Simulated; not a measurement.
# Dielectric response of LiF (001) films

Aim: the electronic and static ε of rocksalt LiF (001) from films of several thicknesses in a field.

Calculated with an electronic-structure code; plane-wave DFT, PBE, built-in PAW (set soft_1); PAW set soft_1, in the first sound run; inputs show where later runs differ.

### 1. Set-up

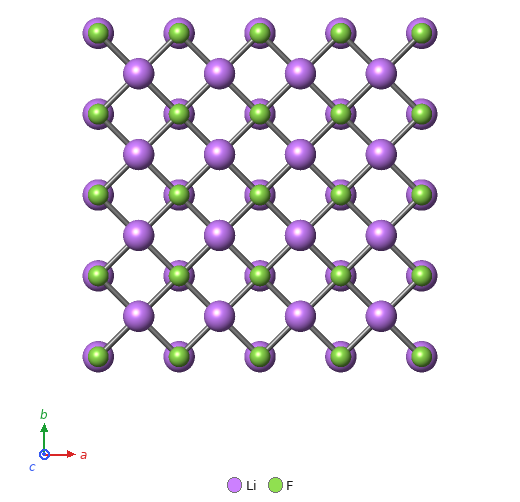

The cell as given, from above (lithium purple, fluorine green). 4×4×1 cells are drawn. Some periodic images of atoms are drawn too.

The cell holds 6 atoms: 3 Li and 3 F. Cell: a = 2.850 Å, b = 2.850 Å, c = 22.030 Å, α = 90.0°, β = 90.0°, γ = 90.0°. It derives from LiF (rocksalt LiF). Vacuum lies along c.

As a file:

```cif
data_structure
_symmetry_space_group_name_H-M 'P 1'
_symmetry_Int_Tables_number 1
_cell_length_a 2.8496
_cell_length_b 2.8496
_cell_length_c 22.0300
_cell_angle_alpha 90.000
_cell_angle_beta 90.000
_cell_angle_gamma 90.000
_cell_volume 178.89
loop_
_atom_site_label
_atom_site_type_symbol
_atom_site_fract_x
_atom_site_fract_y
_atom_site_fract_z
_atom_site_occupancy
Li1 Li 0.50000 0.50000 0.40853 1
F2 F 0.00000 0.00000 0.40853 1
Li3 Li 0.00000 0.00000 0.50000 1
F4 F 0.50000 0.50000 0.50000 1
Li5 Li 0.50000 0.50000 0.59147 1
F6 F 0.00000 0.00000 0.59147 1
```

### 2. Relaxation, 6 atoms, units 3

The structure is relaxed first, because levels and dipoles at a surface follow the positions of the outer atoms.

The input, input.yaml:

```yaml
crystal:
  lattice:
    - [2.84964033, 0.0, 0.0]
    - [0.0, 2.84964033, 0.0]
    - [0.0, 0.0, 22.03]
  atoms:
    - { symbol: Li, position: [0.5, 0.5, 0.4085338175] }
    - { symbol: F, position: [0.0, 0.0, 0.4085338175] }
    - { symbol: Li, position: [0.0, 0.0, 0.5] }
    - { symbol: F, position: [0.5, 0.5, 0.5] }
    - { symbol: Li, position: [0.5, 0.5, 0.5914661825] }
    - { symbol: F, position: [0.0, 0.0, 0.5914661825] }
kpoints:
  mp_grid: { grid: [10, 10, 1] }
hamiltonian:
  xc: pbe
  pseudopotentials: { kind: paw, paw: { folder: soft_1 } }
scf:
  occupations: { method: fixed }
  convergence: { dr2_threshold: 1.0e-09 }
efield:
  axis: 3
  dipole_correction: true
  ramp_position: 0.97
  ramp_width: 0.06
relax:
  f_tol: 0.003
  max_steps: 100
output:
  write_potential: true
  write_density: true
  volumetric_format: npy
```

The run is started by

```console
$ dft run input.yaml --threads 4 --pin off --max-ram 8192MiB --backend cpu --events-out ev --progress --plain --runs-dir out
```

Numbers of over 12 decimals in the logs are rounded to 6 here.

Output:

```text
Engine: dft, aarch64-unknown-linux-gnu
Pseudopotentials: kind: paw
Pseudopotential: Li, paw, valence charge 3, recommended cutoff 420 eV (normal), soft_1/Li.paw
Pseudopotential: F, paw, valence charge 7, recommended cutoff 420 eV (normal), soft_1/F.paw
Functional definition: PBE
  parameter kappa = 0.804
  parameter beta = 0.066725
  exchange = pbe_x(kappa = kappa, mu = beta*pi^2/3)
  correlation = pbe_c(beta = beta)
Crystal: 6 atoms, lattice volume = 178.894 Å³
Basis set: ecut = 420 eV, 3509 PW (Γ), exchange–correlation on 40×40×300 points (8 copies of the dense FFT grid, shifted against one another)
Bands: 21, of which v1, the nominal top of the filled ones, is band 15 counted from 1 (14 counted from 0)
Symmetry: 8 space group operations
k-points: 21 of 100
Non-local potential: Li, projectors of the file, l = 0: 3, l = 1: 2, l = 2: 1
Non-local potential: F, projectors of the file, l = 0: 2, l = 1: 2, l = 2: 1
PAW form: soft (Blöchl's): semilocal exchange-correlation on the pseudo side does not see the compensation charge
PAW one-centre angular grid: Li, 110 points (default); XC on 96 Gauss nodes
PAW one-centre angular grid: F, 110 points (default); XC on 64 Gauss nodes
Initial density: superposition of atomic densities (neutral atoms: chi_scale 0, normalization atom)
Initial wavefunctions: pseudopotential atomic-orbital guess
Functional: x = pbe(κ = 0.804, μ = 0.219515), c = pbe(β = 0.066725)
SCF iter   1: F=—  HF=-3050.917161 eV  |F-HF|=—  |Δ(HF+E_count)|=         —  Δρ=6.19e-2  dr2=7.50e0  ethr=3.10e-3  p=0.000 e·Å  D=7.47e-14 V/Å  ΔV_dip=-0.00 eV  dr2_dipole=1.09e-9  V_vac-E_F(+/−)=15.54/15.54 eV  ⟨swp⟩=5.5  Hψ=2024  notcnv=0  defer=80
efield: sawtooth ramp at fractional position 0.9700 (set: `efield.ramp_position`, or a place that a band, a saddle search or an elastic batch's reference lends), width 0.0600; the density the first Hamiltonian is built on has a dipole p = 0.000 e·Å; the dipole correction subtracts the counter field D = 7.47e-14 V/Å, which shifts the + side's vacuum level by -0.00 eV against the − side's; the planar-averaged density in the ramp window peaks in size at 7.7e-7 e/Å³
preconditioner: auto → none  [insulator: Δε(μ)=10.255 eV  Ē_g=20.059 eV  n_scr=14 (ndim 8)  ℏωp=13.6 eV  f_vac=0.617  ε∞_Penn≈1.5]
SCF iter   2: F=—  HF=-3048.533503 eV  |F-HF|=—  |Δ(HF+E_count)|=    2.38e0  Δρ=3.89e-2  dr2=1.11e0  ethr=3.10e-3  p=0.000 e·Å  D=2.35e-5 V/Å  ΔV_dip=-0.00 eV  dr2_dipole=1.16e-9  V_vac-E_F(+/−)=8.51/8.51 eV  ⟨swp⟩=3.6  Hψ=1168  notcnv=0  defer=71  κ⁻¹=1.0e0(r=1)
density mixer auto → broyden: gapped, with few screened modes (density of states about μ 0.00 of a free-electron gas's, 14 screened modes)
SCF iter   3: F=—  HF=-3048.231344 eV  |F-HF|=—  |Δ(HF+E_count)|=   3.02e-1  Δρ=7.20e-3  dr2=1.10e-1  ethr=3.10e-3  p=0.000 e·Å  D=4.83e-6 V/Å  ΔV_dip=-0.00 eV  dr2_dipole=2.67e-12  V_vac-E_F(+/−)=8.54/8.54 eV  ⟨swp⟩=2.0  Hψ=705  notcnv=0  defer=66  κ⁻¹=1.5e-2(r=2)
SCF iter   4: F=—  HF=-3048.222350 eV  |F-HF|=—  |Δ(HF+E_count)|=   8.99e-3  Δρ=2.47e-3  dr2=6.26e-3  ethr=3.65e-4  p=0.000 e·Å  D=1.48e-6 V/Å  ΔV_dip=-0.00 eV  dr2_dipole=3.96e-12  V_vac-E_F(+/−)=7.34/7.34 eV  ⟨swp⟩=3.3  Hψ=884  notcnv=0  defer=84  κ⁻¹=1.6e-3(r=3)
SCF iter   5: F=—  HF=-3048.222969 eV  |F-HF|=—  |Δ(HF+E_count)|=   6.19e-4  Δρ=9.79e-4  dr2=9.24e-4  ethr=2.09e-5  p=-0.000 e·Å  D=-1.42e-7 V/Å  ΔV_dip=0.00 eV  dr2_dipole=1.62e-13  V_vac-E_F(+/−)=7.28/7.28 eV  ⟨swp⟩=2.8  Hψ=747  notcnv=0  defer=84  κ⁻¹=4.9e-4(r=4)
SCF iter   6: F=—  HF=-3048.222992 eV  |F-HF|=—  |Δ(HF+E_count)|=   2.24e-5  Δρ=2.36e-4  dr2=4.67e-5  ethr=3.08e-6  p=-0.000 e·Å  D=-1.02e-7 V/Å  ΔV_dip=0.00 eV  dr2_dipole=2.28e-14  V_vac-E_F(+/−)=7.26/7.26 eV  ⟨swp⟩=2.7  Hψ=737  notcnv=0  defer=84  κ⁻¹=5.6e-6(r=5)
SCF iter   7: F=—  HF=-3048.223044 eV  |F-HF|=—  |Δ(HF+E_count)|=   5.24e-5  Δρ=6.91e-5  dr2=9.66e-6  ethr=1.56e-7  p=0.000 e·Å  D=2.22e-8 V/Å  ΔV_dip=-0.00 eV  dr2_dipole=9.97e-17  V_vac-E_F(+/−)=7.24/7.24 eV  ⟨swp⟩=2.1  Hψ=707  notcnv=0  defer=84  κ⁻¹=9.9e-8(r=6)
SCF iter   8: F=—  HF=-3048.223043 eV  |F-HF|=—  |Δ(HF+E_count)|=   1.13e-6  Δρ=3.58e-5  dr2=2.74e-6  ethr=3.22e-8  p=0.000 e·Å  D=4.92e-8 V/Å  ΔV_dip=-0.00 eV  dr2_dipole=5.39e-15  V_vac-E_F(+/−)=7.26/7.26 eV  ⟨swp⟩=2.0  Hψ=642  notcnv=0  defer=74  κ⁻¹=1.9e-8(r=7)
SCF iter   9: F=—  HF=-3048.223043 eV  |F-HF|=—  |Δ(HF+E_count)|=   5.74e-7  Δρ=3.92e-6  dr2=3.92e-8  ethr=9.13e-9  p=-0.000 e·Å  D=-2.76e-8 V/Å  ΔV_dip=0.00 eV  dr2_dipole=1.47e-15  V_vac-E_F(+/−)=7.25/7.25 eV  ⟨swp⟩=2.0  Hψ=631  notcnv=0  defer=44  κ⁻¹=1.3e-10(r=8)
SCF iter  10: F=—  HF=-3048.223043 eV  |F-HF|=—  |Δ(HF+E_count)|=   1.00e-8  Δρ=9.18e-7  dr2=2.37e-9  ethr=1.31e-10  p=0.000 e·Å  D=1.95e-8 V/Å  ΔV_dip=-0.00 eV  dr2_dipole=5.42e-16  V_vac-E_F(+/−)=7.25/7.25 eV  ⟨swp⟩=2.0  Hψ=637  notcnv=0  defer=44  κ⁻¹=1.5e-10(r=8)
SCF iter  11: F=-3048.223043 eV  HF=-3048.223043 eV  |F-HF|=1.68e-11  |Δ(HF+E_count)|=  9.08e-10  Δρ=1.09e-7  dr2=1.26e-11  ethr=3.33e-12  p=0.000 e·Å  D=4.36e-9 V/Å  ΔV_dip=-0.00 eV  dr2_dipole=7.06e-17  V_vac-E_F(+/−)=7.25/7.25 eV  ⟨swp⟩=7.3  Hψ=2131  notcnv=0
SCF 1 converged in 11 iterations: F = -3048.223043 eV  dr2 = 1.26e-11
  greatest PAW one-centre occupation: 1.000 electrons in one spin orbital (limit 2), on the Li atom at site 2 (counted from 0), in its partial waves of l = 0
relax step   1: F+E_penalty+E_count = -3048.22304344 eV  Δ(F+E_penalty+E_count) = +0.000e0 eV  max|allowed force component| = 3.626e-1 eV/Å  Δτ_max = 0.0000 Å  (11 SCF iters, accepted)
Initial density: handed on by an earlier stage of this run
Initial wavefunctions: those handed on with the density
iter 1 solved again at ethr=3.86e-5 eV; its pass at ethr=3.10e-3 eV (dr2=1.16e-2 eV) is discarded
SCF iter   1: F=—  HF=-3048.247844 eV  |F-HF|=—  |Δ(HF+E_count)|=         —  Δρ=1.25e-3  dr2=1.15e-2  ethr=3.86e-5  p=0.000 e·Å  D=4.36e-9 V/Å  ΔV_dip=-0.00 eV  dr2_dipole=1.10e-14  V_vac-E_F(+/−)=7.28/7.28 eV  ⟨swp⟩=2.3  Hψ=1653  notcnv=0  defer=83
efield: sawtooth ramp at fractional position 0.9700 (set: `efield.ramp_position`, or a place that a band, a saddle search or an elastic batch's reference lends), width 0.0600; the density the first Hamiltonian is built on has a dipole p = 0.000 e·Å; the dipole correction subtracts the counter field D = 4.36e-9 V/Å, which shifts the + side's vacuum level by -0.00 eV against the − side's; the planar-averaged density in the ramp window peaks in size at 3.9e-7 e/Å³
[...]
SCF iter   5: F=—  HF=-3048.245504 eV  |F-HF|=—  |Δ(HF+E_count)|=   1.04e-7  Δρ=8.51e-6  dr2=6.99e-8  ethr=2.40e-9  p=-0.000 e·Å  D=-3.23e-8 V/Å  ΔV_dip=0.00 eV  dr2_dipole=4.35e-15  V_vac-E_F(+/−)=7.65/7.65 eV  ⟨swp⟩=2.2  Hψ=707  notcnv=0  defer=71  κ⁻¹=7.0e-5(r=4)
SCF iter   6: F=—  HF=-3048.245504 eV  |F-HF|=—  |Δ(HF+E_count)|=   1.57e-8  Δρ=2.46e-6  dr2=4.41e-9  ethr=2.33e-10  p=0.000 e·Å  D=1.69e-10 V/Å  ΔV_dip=-0.00 eV  dr2_dipole=2.28e-18  V_vac-E_F(+/−)=7.65/7.65 eV  ⟨swp⟩=2.1  Hψ=599  notcnv=0  defer=73  κ⁻¹=6.2e-7(r=5)
SCF iter   7: F=—  HF=-3048.245504 eV  |F-HF|=—  |Δ(HF+E_count)|=   1.84e-9  Δρ=1.35e-6  dr2=1.99e-9  ethr=3.33e-12  p=-0.000 e·Å  D=-1.70e-9 V/Å  ΔV_dip=0.00 eV  dr2_dipole=2.23e-17  V_vac-E_F(+/−)=7.65/7.65 eV  ⟨swp⟩=8.0  Hψ=2275  notcnv=0  κ⁻¹=2.6e-8(r=6)
SCF iter   8: F=-3048.245504 eV  HF=-3048.245504 eV  |F-HF|=3.82e-11  |Δ(HF+E_count)|=  7.34e-10  Δρ=2.93e-7  dr2=7.84e-11  ethr=3.33e-12  p=0.000 e·Å  D=8.61e-10 V/Å  ΔV_dip=-0.00 eV  dr2_dipole=6.69e-20  V_vac-E_F(+/−)=7.65/7.65 eV  ⟨swp⟩=7.0  Hψ=2058  notcnv=0
SCF 3 converged in 8 iterations: F = -3048.245504 eV  dr2 = 7.84e-11
relax step   3: F+E_penalty+E_count = -3048.24550353 eV  Δ(F+E_penalty+E_count) = -2.587e-3 eV  max|allowed force component| = 1.316e-2 eV/Å  Δτ_max = 0.0167 Å  (8 SCF iters, accepted)
SCF iter   1: F=—  HF=-3048.245779 eV  |F-HF|=—  |Δ(HF+E_count)|=         —  Δρ=3.45e-4  dr2=3.65e-4  ethr=3.88e-5  p=0.000 e·Å  D=8.61e-10 V/Å  ΔV_dip=-0.00 eV  dr2_dipole=5.61e-16  V_vac-E_F(+/−)=7.65/7.65 eV  ⟨swp⟩=3.1  Hψ=1028  notcnv=0  defer=84
efield: sawtooth ramp at fractional position 0.9700 (set: `efield.ramp_position`, or a place that a band, a saddle search or an elastic batch's reference lends), width 0.0600; the density the first Hamiltonian is built on has a dipole p = 0.000 e·Å; the dipole correction subtracts the counter field D = 8.61e-10 V/Å, which shifts the + side's vacuum level by -0.00 eV against the − side's; the planar-averaged density in the ramp window peaks in size at 1.3e-7 e/Å³
preconditioner: auto → none  [insulator: Δε(μ)=6.785 eV  Ē_g=16.398 eV  n_scr=14 (ndim 8)  ℏωp=13.6 eV  f_vac=0.684  ε∞_Penn≈1.7]
SCF iter   2: F=—  HF=-3048.245658 eV  |F-HF|=—  |Δ(HF+E_count)|=   1.21e-4  Δρ=1.02e-4  dr2=1.99e-5  ethr=1.22e-6  p=-0.000 e·Å  D=-1.60e-8 V/Å  ΔV_dip=0.00 eV  dr2_dipole=9.55e-15  V_vac-E_F(+/−)=7.66/7.66 eV  ⟨swp⟩=2.0  Hψ=799  notcnv=0  defer=84  κ⁻¹=1.0e0(r=1)
density mixer auto → broyden: gapped, with few screened modes (density of states about μ 0.00 of a free-electron gas's, 14 screened modes)
SCF iter   3: F=—  HF=-3048.245659 eV  |F-HF|=—  |Δ(HF+E_count)|=   8.77e-7  Δρ=5.09e-5  dr2=3.38e-6  ethr=6.62e-8  p=-0.000 e·Å  D=-9.63e-8 V/Å  ΔV_dip=0.00 eV  dr2_dipole=2.51e-14  V_vac-E_F(+/−)=7.65/7.65 eV  ⟨swp⟩=2.1  Hψ=646  notcnv=0  defer=62  κ⁻¹=2.6e-2(r=2)
SCF iter   4: F=—  HF=-3048.245659 eV  |F-HF|=—  |Δ(HF+E_count)|=   5.60e-9  Δρ=2.22e-5  dr2=4.95e-7  ethr=1.13e-8  p=0.000 e·Å  D=4.03e-8 V/Å  ΔV_dip=-0.00 eV  dr2_dipole=1.20e-16  V_vac-E_F(+/−)=7.65/7.65 eV  ⟨swp⟩=2.0  Hψ=648  notcnv=0  defer=57  κ⁻¹=9.9e-3(r=3)
SCF iter   5: F=—  HF=-3048.245660 eV  |F-HF|=—  |Δ(HF+E_count)|=   1.18e-6  Δρ=4.58e-6  dr2=1.49e-8  ethr=1.65e-9  p=0.000 e·Å  D=5.72e-8 V/Å  ΔV_dip=-0.00 eV  dr2_dipole=9.79e-15  V_vac-E_F(+/−)=7.65/7.65 eV  ⟨swp⟩=2.0  Hψ=620  notcnv=0  defer=42  κ⁻¹=1.6e-4(r=4)
SCF iter   6: F=—  HF=-3048.245660 eV  |F-HF|=—  |Δ(HF+E_count)|=   5.32e-9  Δρ=1.47e-6  dr2=2.23e-9  ethr=4.98e-11  p=-0.000 e·Å  D=-3.62e-8 V/Å  ΔV_dip=0.00 eV  dr2_dipole=3.21e-15  V_vac-E_F(+/−)=7.65/7.65 eV  ⟨swp⟩=2.1  Hψ=648  notcnv=0  defer=44  κ⁻¹=4.4e-5(r=5)
SCF iter   7: F=-3048.245660 eV  HF=-3048.245660 eV  |F-HF|=1.06e-10  |Δ(HF+E_count)|=  1.84e-10  Δρ=4.25e-7  dr2=8.07e-11  ethr=3.33e-12  p=-0.000 e·Å  D=-1.41e-8 V/Å  ΔV_dip=0.00 eV  dr2_dipole=4.76e-16  V_vac-E_F(+/−)=7.65/7.65 eV  ⟨swp⟩=7.1  Hψ=2105  notcnv=0
SCF 4 converged in 7 iterations: F = -3048.245660 eV  dr2 = 8.07e-11
relax step   4: F+E_penalty+E_count = -3048.24566002 eV  Δ(F+E_penalty+E_count) = -1.565e-4 eV  max|allowed force component| = 1.237e-3 eV/Å  Δτ_max = 0.0074 Å  (7 SCF iters, accepted)
NSCF: frozen V_eff on 21 k-points
the band table was solved once a step of the walk had ended and its energy, with any forces and stress, was formed, with the checks that follow a solve (3351 applications of the Hamiltonian). They found nothing against the state; the energy, forces and stress were not computed again (output.eigenvalues in the input reference)
WARN: The output density's exchange-correlation potential varies sharply where the density is thin. Do not read a vacuum level from v_tot or v_xc, or from such a field of the output density. On a cell that repeats whose density bears no net charge and no dipole along the vacuum's axis use v_es (v_loc + v_h of the components); under efield.dipole_correction with no amplitude use v_es + v_field, which holds any externa [...]
SCF converged after 7 iterations
Stability not checked: this state was not tested for a lower state beside it, because the mixer in use, unlike msr1, does not test its closes by its own steps (another_mixer; see scf.mixing.algorithm and scf.lower_state_search)
Free energy (F): -3048.245660 eV
Harris-Foulkes:  -3048.245660 eV  (|F-HF|=1.06e-10)
Internal energy: -3048.245660 eV  (E = F + TS)
E sigma→0 (E₀):  -3048.245660 eV
Fermi energy:    -5.255018 eV
Dipole field:    D = 0.000000 V/Å  (p = 0.000000 e·Å, saw-weighted, corrected)
Work function:   Φ+ = 7.6471 eV   Φ− = 7.6471 eV
Levels:          The Fermi level and band energies are counted from a zero that moves with the ramp; work functions are not
--- Per-component energies (eV) ---
  E_band       = -540.073499
  E_kinetic    = 646.168538
  E_local      = -21777.003068  (includes V_loc(G=0)·N_el)
  E_nonlocal   = 202.651964
  E_hartree    = 10497.292369
  E_xc         = -260.913451
  E_vxc        = -334.792067  (∫ρ·V_xc dr)
  E_paw        = -687.539910  (= ΣΔE_a)
  E_vpaw       = -271.686604  (= ΣTr[D̂ρ^β])
  E_aug_tail   = 0.003056  (compensation charges beyond the density's cutoff)
  E_efield     = 0.000000  (sawtooth field / dipole correction)
  E_vefield    = 0.000000  (∫n·V_field dr)
  E_ewald      = 8331.094843
  E_smearing   = -0.000000  (= −TS)
  E_closure    = -0.000000  (closes the sum)
  Σ components = -3048.245660   (vs F -3048.245660, Δ=0.00e0)
--- Forces (eV/Å), atoms counted from 1 ---
  atom   1  Li     0.00000000     0.00000000    -0.00039991
  atom   2  F      0.00000000     0.00000000    -0.00123707
  atom   3  Li    -0.00000000     0.00000000     0.00000004
  atom   4  F      0.00000000     0.00000000    -0.00000006
  atom   5  Li    -0.00000000     0.00000000     0.00039998
  atom   6  F     -0.00000000     0.00000000     0.00123696
  max |Σ_I F_I| component: 4.92e-8 eV/Å
--- Band table (eV; the first three rows and the last of 21) ---
  k-point 0: bands = [... 11 lower, -5.5402, -5.5402, -5.3735, -5.3735, 1.5742, 1.6369, 2.5955, 3.2759, ... 2 higher]
  k-point 1: bands = [... 11 lower, -5.5268, -5.5139, -5.4638, -5.3599, 1.7604, 1.8066, 2.7818, 3.4540, ... 2 higher]
  k-point 2: bands = [... 11 lower, -5.7990, -5.4737, -5.4441, -5.3262, 2.3000, 2.3076, 3.3363, 3.9827, ... 2 higher]
  k-point 20: bands = [... 11 lower, -6.6048, -6.4252, -5.6826, -5.5937, 9.0487, 9.0658, 9.2935, 9.2935, ... 2 higher]
--- Relaxed structure (4 steps of the walk, 4 accepted, 0 SCFs on fresh bases) ---
  F+E_penalty+E_count = -3048.24566002 eV   max|allowed force component| = 1.237e-3 eV/Å
  atoms:
    - { symbol: Li, position: [0.5, 0.5, 0.409236] }
    - { symbol: F, position: [0, 0.0, 0.406238] }
    - { symbol: Li, position: [0, 0.0, 0.500000] }
    - { symbol: F, position: [0.5, 0.5, 0.500000] }
    - { symbol: Li, position: [0.5, 0.5, 0.590764] }
    - { symbol: F, position: [0, 0.0, 0.593762] }
```

The job ended after 8.4 s (4 threads of Arm Neoverse V1, shared host; peak memory 0.41 GiB).

The steps of the relaxation:

```
step  energy less that of the first step (eV)  largest force component (eV/Å)
   1                                   0.0000                          0.3626
   2                                  -0.0199                          0.1259
   3                                  -0.0225                          0.0132
   4                                  -0.0226                          0.0012
```

The run keeps the 8 symmetry operations that it works with, so distortions that break them were not tested.

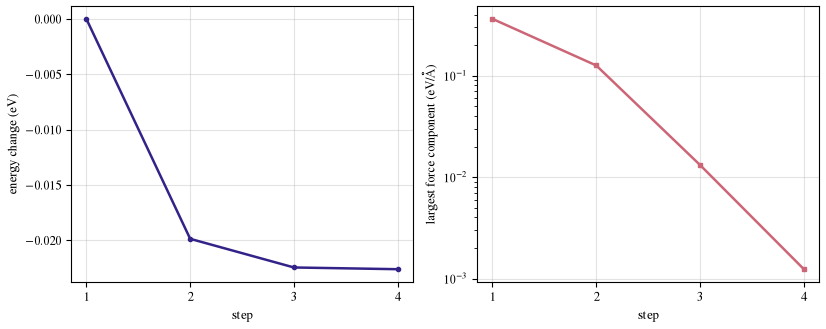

Energy and largest force along the relaxation.

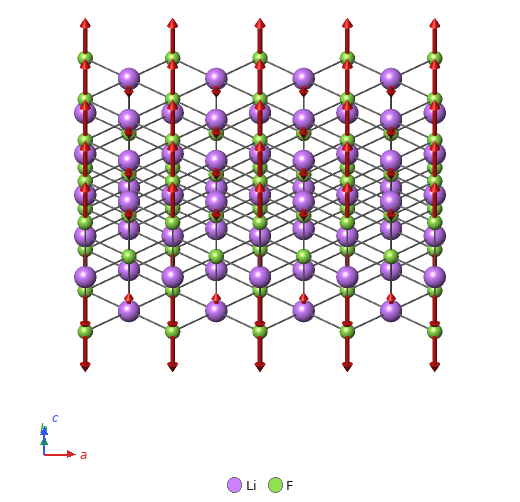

Displacements in the relaxation, exaggerated; the longest in the cell stands for 0.05 Å. 4×4×1 cells are drawn. Some periodic images of atoms are drawn too.

The atoms that moved most (Å):

| atom | dx | dy | dz | length |
| --- | --- | --- | --- | --- |
| F6 | 0.000 | 0.000 | 0.051 | 0.051 |
| F2 | 0.000 | 0.000 | -0.051 | 0.051 |
| Li1 | 0.000 | 0.000 | 0.015 | 0.015 |
| Li5 | 0.000 | 0.000 | -0.015 | 0.015 |

The relaxed structure:

```cif
data_structure
_symmetry_space_group_name_H-M 'P 1'
_symmetry_Int_Tables_number 1
_cell_length_a 2.8496
_cell_length_b 2.8496
_cell_length_c 22.0300
_cell_angle_alpha 90.000
_cell_angle_beta 90.000
_cell_angle_gamma 90.000
_cell_volume 178.89
loop_
_atom_site_label
_atom_site_type_symbol
_atom_site_fract_x
_atom_site_fract_y
_atom_site_fract_z
_atom_site_occupancy
Li1 Li 0.50000 0.50000 0.40924 1
F2 F 0.00000 0.00000 0.40624 1
Li3 Li 0.00000 0.00000 0.50000 1
F4 F 0.50000 0.50000 0.50000 1
Li5 Li 0.50000 0.50000 0.59076 1
F6 F 0.00000 0.00000 0.59376 1
```

This step gave:

| Property | Result |
| --- | --- |
| gap on the k-mesh | 6.829 eV |
| dipole along the normal | 1.68e-8 e·Å |
| ionisation energy, upper face | 7.647 eV |
| electron affinity, upper face | 0.8179 eV |

Running mean over 2.015 Å of the planar mean; the ramp of the sawtooth is left out. Electron's electrostatic potential energy less the highest filled level against z:

| z (Å) | electron's electrostatic potential energy less the highest filled level (eV) |
| --- | --- |
| 4 | 7.65 |
| 6 | 7.64 |
| 8 | 3.90 |
| 10 | 0.517 |
| 12 | 0.512 |
| 14 | 3.70 |
| 16 | 7.64 |
| 18 | 7.65 |

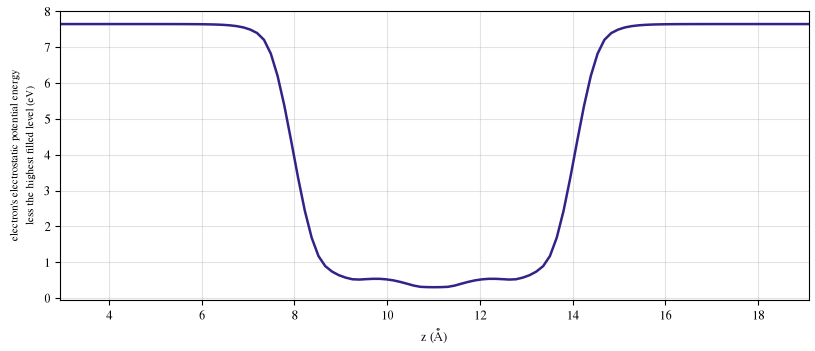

Electron's electrostatic potential energy less the highest filled level against z.

The relaxation took 4 steps and lowered the energy by 0.023 eV; the largest force on the free atoms ends at 0.0012 eV/Å.

The gap is 6.83 eV, with the valence edge 7.65 eV and the conduction edge 0.82 eV under the upper vacuum level.

[end of part 1 of 5]

[Logs are printed without paths, hosts, clocks, repeated set-up lines and the standing remarks that a program may print on its own settings, such as how far it seeks lower states.]

[Hosts, paths, dates, database ids (printed as entryN), source tags and the programs' standing remarks are cut or masked in the printed files.]

[Maps of the electrostatic potential energy from the program leave out the sawtooth potential of an applied field or a dipole correction, so their vacuum need not be flat; planar profiles and work functions include it.]
